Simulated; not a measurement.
**Run report: WSe3, single-point calculation**

WSe3 (Pm-3m, 4 atoms in the cell), computed with DFT PBEsol, scalar-relativistic, plane waves, PAW, no spin polarisation.

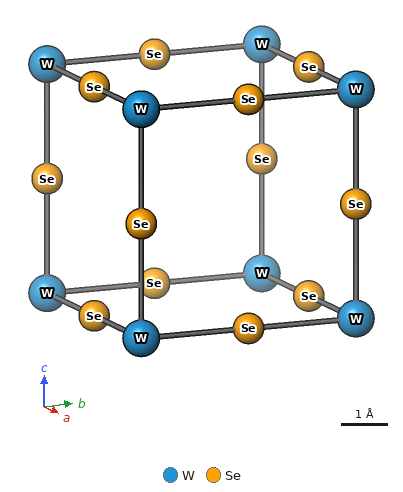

*The structure (ball-and-stick view of the cell of the calculation, seen slightly off an axis). An atom can appear more than once, as a periodic image.*

Input
```yaml
crystal:
  lattice:
    - [5.17643846, 0.0, 0.0]
    - [0.0, 5.17643846, 0.0]
    - [0.0, 0.0, 5.17643846]
  atoms:
    - { symbol: W, position: [0.0, 0.0, 0.0] }
    - { symbol: Se, position: [0.0, 0.0, 0.5] }
    - { symbol: Se, position: [0.0, 0.5, 0.0] }
    - { symbol: Se, position: [0.5, 0.0, 0.0] }
basis:
  ecutwfc: 420
kpoints:
  mp_grid: { grid: [4, 4, 4] }
hamiltonian:
  xc: pbesol
scf:
  occupations: { method: gaussian, width: 0.1 }
output:
  forces: true
  stress: true
  eigenvalues: true
```

Hardware: 4 threads of Intel Xeon @ 2.50GHz (Skylake/Cascade Lake), 189 GiB of memory available, shared host.

Command:
```bash
dft run input.yaml --threads 4 --pin off --max-ram 12288MiB --backend cpu --events-out ev --progress --plain --runs-dir out
```

Output
```
Engine: dft, x86_64-unknown-linux-gnu
Pseudopotentials: kind: paw
Pseudopotential: W, paw, valence charge 14, recommended cutoff 420 eV (normal), W.paw
Pseudopotential: Se, paw, valence charge 16, recommended cutoff 420 eV (normal), Se.paw
Functional definition: PBEsol
  exchange = pbesol_x
  correlation = pbesol_c
Crystal: 4 atoms, lattice volume = 138.705 Å³
Basis set: ecut = 420 eV, 2721 PW (Γ), exchange–correlation on 72×72×72 points (8 copies of the dense FFT grid, shifted against one another)
Bands: 38, of which v1, the nominal top of the filled ones, is band 31 counted from 1 (30 counted from 0)
Symmetry: 48 space group operations
Space group: Pm-3m (ITA 221), of the structure as read, at distance tolerance 5.2e-5 Å
k-points: 10 of 64
Non-local potential: W, projectors of the file, l = 0: 3, l = 1: 2, l = 2: 2, l = 3: 1
Non-local potential: Se, projectors of the file, l = 0: 2, l = 1: 2, l = 2: 3, l = 3: 1
PAW form: soft (Blöchl's): semilocal exchange-correlation on the pseudo side does not see the compensation charge
PAW frozen core: W, regenerated for the run's functional, and the local potential with it (the file was generated under x = pbe(κ = 0.804, μ = 0.2195149727645171), c = pbe(β = 0.06672455060314922))
PAW frozen core: Se, regenerated for the run's functional, and the local potential with it (the file was generated under x = pbe(κ = 0.804, μ = 0.2195149727645171), c = pbe(β = 0.06672455060314922))
PAW one-centre angular grid: W, 590 points (default); XC on 64 Gauss nodes
PAW one-centre angular grid: Se, 590 points (default); XC on 64 Gauss nodes
Initial density: superposition of atomic densities (neutral atoms: chi_scale 0, normalization atom), corrected by the library's trained network
Initial wavefunctions: pseudopotential atomic-orbital guess
Functional: x = pbesol(κ = 0.804, μ = 0.12345679012345678), c = pbesol(β = 0.046)
SCF iter   1: F=—  HF=-26527.407070 eV  |F-HF|=—  |Δ(HF+E_count)|=         —  Δρ=4.16e-3  dr2=5.39e-2  ethr=1.77e-3  ⟨swp⟩=6.3  Hψ=1427  notcnv=0
preconditioner: auto → Resta (q_TF=auto, 2.386 Å⁻¹)  ε∞=4.8  [insulator: Δε(μ)=0.469 eV  Ē_g=7.881 eV  σ=0.100 eV  W_gap=1.00  n_scr=26 (ndim 8)  ℏωp=15.4 eV  f_vac=0.276  D(μ)=0.02/eV (n_scr^D=0)  ε∞_Penn≈4.8  vacuum switching on, ρ_ref=4.5e-3 e/Å³]
SCF iter   2: F=—  HF=-26527.403232 eV  |F-HF|=—  |Δ(HF+E_count)|=   3.84e-3  Δρ=3.17e-3  dr2=2.59e-2  ethr=8.70e-5  ⟨swp⟩=2.0  Hψ=604  notcnv=0  defer=8
SCF iter   3: F=—  HF=-26527.400468 eV  |F-HF|=—  |Δ(HF+E_count)|=   2.76e-3  Δρ=1.21e-3  dr2=2.79e-3  ethr=4.18e-5  ⟨swp⟩=1.8  Hψ=387  notcnv=0  defer=8
SCF iter   4: F=—  HF=-26527.400220 eV  |F-HF|=—  |Δ(HF+E_count)|=   2.48e-4  Δρ=4.17e-4  dr2=4.87e-4  ethr=4.50e-6  ⟨swp⟩=2.1  Hψ=421  notcnv=0  defer=8
SCF iter   5: F=—  HF=-26527.400385 eV  |F-HF|=—  |Δ(HF+E_count)|=   1.65e-4  Δρ=1.59e-4  dr2=6.97e-5  ethr=7.86e-7  ⟨swp⟩=2.0  Hψ=484  notcnv=0  defer=8
SCF iter   6: F=—  HF=-26527.400482 eV  |F-HF|=—  |Δ(HF+E_count)|=   9.74e-5  Δρ=3.57e-5  dr2=2.22e-6  ethr=1.12e-7  ⟨swp⟩=2.0  Hψ=482  notcnv=0  defer=8
SCF iter   7: F=—  HF=-26527.400485 eV  |F-HF|=—  |Δ(HF+E_count)|=   2.64e-6  Δρ=7.96e-6  dr2=1.02e-7  ethr=3.58e-9  ⟨swp⟩=2.0  Hψ=484  notcnv=0  defer=8
SCF iter   8: F=-26527.400485 eV  HF=-26527.400485 eV  |F-HF|=1.06e-8  |Δ(HF+E_count)|=   1.87e-7  Δρ=1.45e-6  dr2=3.73e-9  ethr=1.61e-10  ⟨swp⟩=8.0  Hψ=1416  notcnv=0
SCF 1 converged in 8 iterations: F = -26527.400485 eV  dr2 = 3.73e-9
  greatest PAW one-centre occupation: 1.000 electrons in one spin orbital (limit 2), on the Se atom at site 1 (counted from 0), in its partial waves of l = 2
SCF converged after 8 iterations
Free energy (F): -26527.400485 eV
Harris-Foulkes:  -26527.400485 eV  (|F-HF|=1.06e-8)
Internal energy: -26527.399859 eV  (E = F + TS)
E sigma→0 (E₀):  -26527.400172 eV
Entropy (-TS):   -0.000626 eV (-0.157 meV/atom)
Fermi energy:    4.766922 eV
--- Per-component energies (eV) ---
  E_band       = -1642.089721
  E_kinetic    = 791.857645
  E_local      = -10764.165759  (includes V_loc(G=0)·N_el)
  E_nonlocal   = -1774.147451
  E_hartree    = 5050.828438
  E_xc         = -566.555916
  E_vxc        = -521.556358  (∫ρ·V_xc dr)
  E_paw        = -14040.352483  (= ΣΔE_a)
  E_vpaw       = 524.269321  (= ΣTr[D̂ρ^β])
  E_aug_tail   = -0.001819  (compensation charges beyond the density's cutoff)
  E_ewald      = -5228.109657
  E_core_change = 3.247143  (= ΣΔE_core)
  E_smearing   = -0.000626  (= −TS)
  E_closure    = 0.000000  (closes the sum)
  Σ components = -26527.400485   (vs F -26527.400485, Δ=0.00e0)
--- Forces (eV/Å), atoms counted from 1 ---
  atom   1  W     -0.00000000    -0.00000000    -0.00000000
  atom   2  Se     0.00000000     0.00000000     0.00000000
  atom   3  Se     0.00000000     0.00000000     0.00000000
  atom   4  Se    -0.00000000    -0.00000000     0.00000000
  max |Σ_I F_I| component: 3.75e-30 eV/Å
--- Stress (GPa, compression-positive) ---
       -9.654991      -0.000000      -0.000000
       -0.000000      -9.654991      -0.000000
       -0.000000       0.000000      -9.654991
  P = ⅓ Tr σ = -9.6550 GPa (-96.550 kbar)
--- Band table (eV; the first three rows and the last of 10) ---
  k-point 0: bands = ["-70.7351", "-42.7822", "-42.7821", "-42.7821", "-42.7577", "-42.7577", "-42.7577", "-42.7561", "-42.7561", "-42.7561", "-42.7287", "-42.7287", "-42.7284", "-42.7284", "-42.7284", "-42.7280", "-34.8590", "-34.8590", "-34.8590", "-8.6527", "-7.5095", "-7.5095", "1.1606", "1.1606", "1.1606", "3.4381", "3.4381", "3.4381", "3.9505", "3.9505", "3.9505", "4.3784", "4.3784", "4.3784", "4.9487", "4.9487", "6.8168", "9.2497"]
  k-point 1: bands = ["-70.7351", "-42.7830", "-42.7821", "-42.7821", "-42.7577", "-42.7574", "-42.7574", "-42.7563", "-42.7563", "-42.7561", "-42.7287", "-42.7286", "-42.7284", "-42.7284", "-42.7284", "-42.7281", "-34.8590", "-34.8590", "-34.8576", "-8.4943", "-7.5141", "-7.5037", "0.2497", "1.2746", "1.2746", "2.5335", "2.5335", "3.1942", "3.4467", "3.7923", "4.2055", "4.2055", "4.9523", "5.2263", "5.2263", "5.7789", "8.7891", "10.1225"]
  k-point 2: bands = ["-70.7351", "-42.7839", "-42.7821", "-42.7821", "-42.7577", "-42.7569", "-42.7569", "-42.7569", "-42.7569", "-42.7561", "-42.7287", "-42.7285", "-42.7284", "-42.7284", "-42.7284", "-42.7282", "-34.8589", "-34.8589", "-34.8562", "-8.3156", "-7.5262", "-7.4980", "-0.5263", "1.5195", "1.5195", "1.9260", "1.9260", "2.8087", "3.4554", "3.6469", "4.2276", "4.2276", "4.9553", "5.8635", "5.9217", "5.9217", "10.8657", "11.4111"]
  k-point 9: bands = ["-70.7351", "-42.7840", "-42.7840", "-42.7840", "-42.7571", "-42.7571", "-42.7571", "-42.7567", "-42.7567", "-42.7567", "-42.7287", "-42.7285", "-42.7285", "-42.7285", "-42.7283", "-42.7283", "-34.8559", "-34.8559", "-34.8559", "-7.4807", "-7.4807", "-7.4807", "-1.8366", "0.0493", "0.0493", "0.8384", "0.8384", "0.8384", "5.1552", "5.1552", "5.1552", "5.9828", "5.9828", "5.9828", "9.5538", "10.6129", "10.6129", "10.6129"]
```

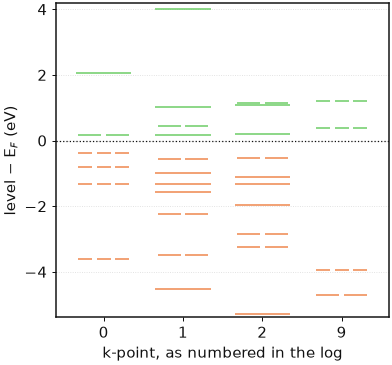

*Kohn–Sham levels near the Fermi level (dotted) at the few k-points that the log prints; levels within 0.02 eV of each other stand side by side.*

The system is metallic on the full mesh.

Summary

```tsv
quantity	value
outcome	converged
space group (tolerance 0.01 Å)	Pm-3m (221)
electrons treated	62
free energy	−26527.4005 eV
Fermi energy	4.767 eV
gap on the k-point mesh	none (metallic)
pressure	−9.65 GPa
largest force (length of the vector)	under 0.001 eV/Å
wall time	2.6 s (CPU time 7.1 s)
peak memory	0.48 GiB
```

Spin–orbit coupling is left out, which matters for W. The cell is under a tension of 9.7 GPa at this level, so it is not at its equilibrium volume.
